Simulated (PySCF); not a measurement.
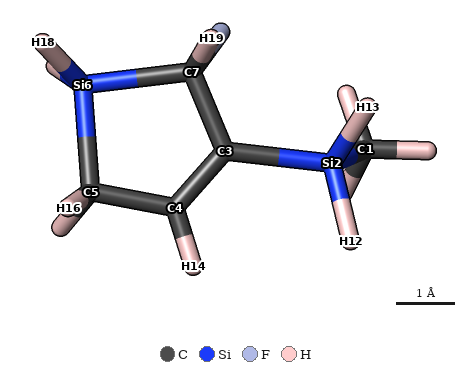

Figure 1. The input geometry (stick view, seen at a tilt; atoms are numbered from 1 in the order of the input). Bond lengths as drawn: C–C 1.33 to 1.51 Å, C–F 1.40 Å, C–H 1.08 to 1.10 Å, C–Si 1.89 to 1.93 Å and H–Si 1.46 to 1.47 Å.

## NMR shielding calculation, with input and output: C5H11FSi2

C5H11FSi2, computed with GIAO PBE0/pcSseg-1 NMR shielding, non-relativistic, gas phase (PySCF 2.14.0).

The geometry comes from this level: GFN2-xTB. Figures and captions count atoms from 1; the log counts them from 0 in places.

Output:
```
coarse grid: 16584 points
cycle   1  E = -875.2026536842  dE =  7.177e-01  |g| = 5.897e-01  |ddm| = 3.918e+00
cycle   2  E = -875.1700607461  dE =  3.259e-02  |g| = 7.453e-01  |ddm| = 1.064e+00
cycle   3  E = -875.2760842729  dE = -1.060e-01  |g| = 6.773e-02  |ddm| = 6.210e-01
cycle   4  E = -875.2766093957  dE = -5.251e-04  |g| = 3.548e-02  |ddm| = 7.228e-02
cycle   5  E = -875.2768695235  dE = -2.601e-04  |g| = 5.688e-03  |ddm| = 3.615e-02
cycle   6  E = -875.2768770254  dE = -7.502e-06  |g| = 1.483e-03  |ddm| = 7.816e-03
final grid: 150592 points
cycle   7  E = -875.3302178630  dE = -3.519e-05  |g| = 8.576e-03  |ddm| = 2.931e-02
cycle   8  E = -875.3302034408  dE =  1.442e-05  |g| = 1.180e-02  |ddm| = 1.766e-02
cycle   9  E = -875.3302360367  dE = -3.260e-05  |g| = 1.119e-03  |ddm| = 1.021e-02
cycle  10  E = -875.3302362483  dE = -2.115e-07  |g| = 3.519e-04  |ddm| = 1.242e-03
cycle  11  E = -875.3302362731  dE = -2.488e-08  |g| = 1.102e-04  |ddm| = 3.726e-04
cycle  12  E = -875.3302362755  dE = -2.396e-09  |g| = 4.259e-05  |ddm| = 1.152e-04
cycle  13  E = -875.3302362759  dE = -4.193e-10  |g| = 4.077e-06  |ddm| = 4.165e-05
```

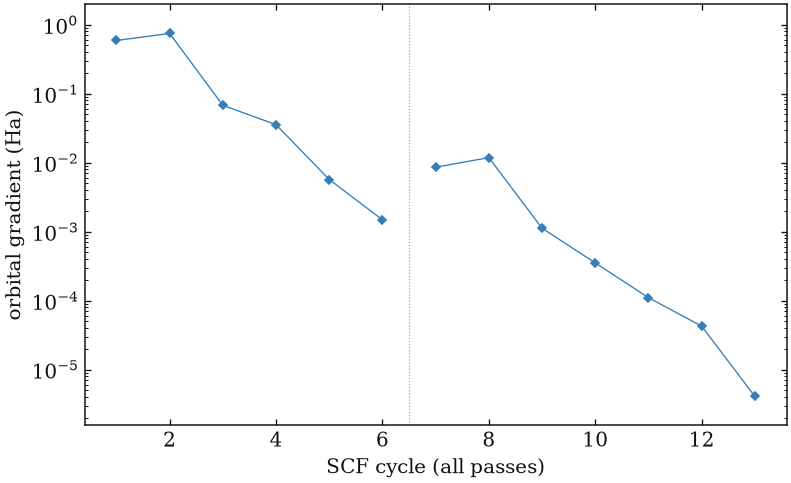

Figure 2. Convergence of the self-consistent field: orbital gradient against the SCF cycle. The dotted line marks the change from a coarse to the final integration grid. The first 6 cycles use a coarse grid, the final grid takes over at cycle 7, and the field converges after 13 cycles in all.

```
converged SCF energy = -875.3302362759

GIAO shielding tensors (ppm)
atom      isotropic    diamagn.    paramagn.     s11        s22        s33       span
  0 C      190.242     252.860     -62.618    185.434    187.862    197.430     11.996
  1 Si     393.895     882.005    -488.110    369.178    393.518    418.990     49.812
  2 C       34.658     263.440    -228.782    -68.242     27.285    144.933    213.175
  3 C       33.564     256.275    -222.711    -75.059     42.095    133.655    208.714
  4 C      167.095     255.005     -87.910    149.391    156.340    195.553     46.162
  5 Si     381.647     880.291    -498.644    339.552    381.252    424.137     84.584
  6 C       86.516     245.873    -159.357     41.503     80.487    137.558     96.055
  7 F      407.350     476.334     -68.984    364.534    410.041    447.474     82.940
  8 H       31.434      31.292       0.142     27.227     29.258     37.818     10.591
  9 H       31.604      27.781       3.823     27.123     27.788     39.900     12.777
 10 H       31.049      32.037      -0.988     25.603     30.332     37.212     11.609
 11 H       27.235      30.189      -2.954     23.719     26.022     31.963      8.244
 12 H       27.126      29.936      -2.809     24.005     25.534     31.840      7.835
 13 H       25.187      34.038      -8.851     22.107     24.800     28.652      6.545
 14 H       29.726      29.887      -0.162     25.374     27.233     36.570     11.197
 15 H       29.910      29.263       0.647     25.558     27.246     36.927     11.369
 16 H       27.350      28.917      -1.567     24.292     25.238     32.521      8.229
 17 H       27.317      28.529      -1.212     23.984     24.921     33.045      9.061
 18 H       25.668      30.806      -5.138     24.145     25.655     27.204      3.059
```

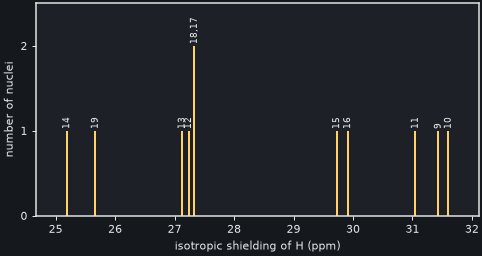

Figure 3. Isotropic shieldings of the hydrogen nuclei in this fixed geometry, labelled by atom number; shielding grows to the right, so chemical shift grows to the left. The least shielded is H14 (25.2 ppm), the most shielded H10 (31.6 ppm).

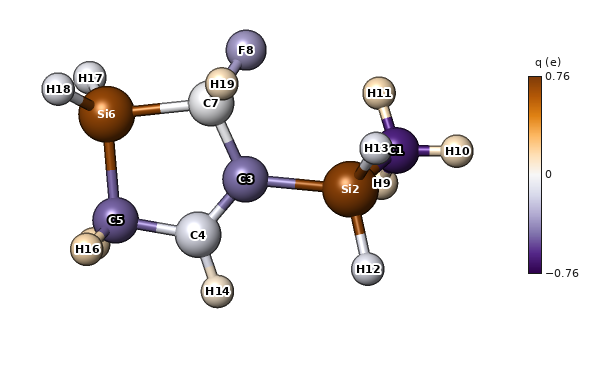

Figure 4. Mulliken charges, as the colour of each atom (ball-and-stick view, seen on its broad side; atoms are numbered from 1 in the order of the input). By element: C −0.62 to −0.03, Si +0.70 to +0.73, F −0.34 and H −0.11 to +0.16 e.

The run was set up as follows.

Input:
```
{"job": {"kind": "nmr", "xc": "PBE0", "basis": "pcSseg-1"}, "charge": 0, "multiplicity": 1}
C     -2.778600    -1.043267    -0.416656
Si    -1.914179     0.640746    -0.540788
C     -0.048668     0.434014    -0.337768
C      0.838533     0.491729    -1.325019
C      2.301104     0.282188    -1.057649
Si     2.380686    -0.212351     0.781231
C      0.512057     0.176130     1.037526
F     -0.163525    -0.879071     1.653049
H     -2.496637    -1.691828    -1.241822
H     -3.858476    -0.929711    -0.439513
H     -2.515337    -1.550469     0.506729
H     -2.159939     1.249917    -1.855856
H     -2.390539     1.545341     0.515861
H      0.535847     0.698037    -2.342150
H      2.701529    -0.468914    -1.740732
H      2.847509     1.203375    -1.270523
H      2.642157    -1.632321     1.004165
H      3.240158     0.655470     1.588696
H      0.316517     1.040234     1.684759
```

The first line tells a small driver script what to run in PySCF; the rest is the geometry in Å.

Command:
```bash
OMP_NUM_THREADS=1 python <driver script> task.json out
```

Key numbers:

```csv
quantity,value
outcome,converged
total energy,−875.330236 hartree
HOMO,−7.44 eV
LUMO,−0.30 eV
dipole moment,1.98 D
"isotropic shielding, C",33.6 to 190.2 ppm
"isotropic shielding, Si",381.6 to 393.9 ppm
"isotropic shielding, F",407.3 ppm
"isotropic shielding, H",25.2 to 31.6 ppm
hardware,"1 CPU thread, shared host"
wall time,78 s
peak memory,0.86 GiB
```

Hardware: one thread of Arm Neoverse N1. The machine was shared with other jobs.
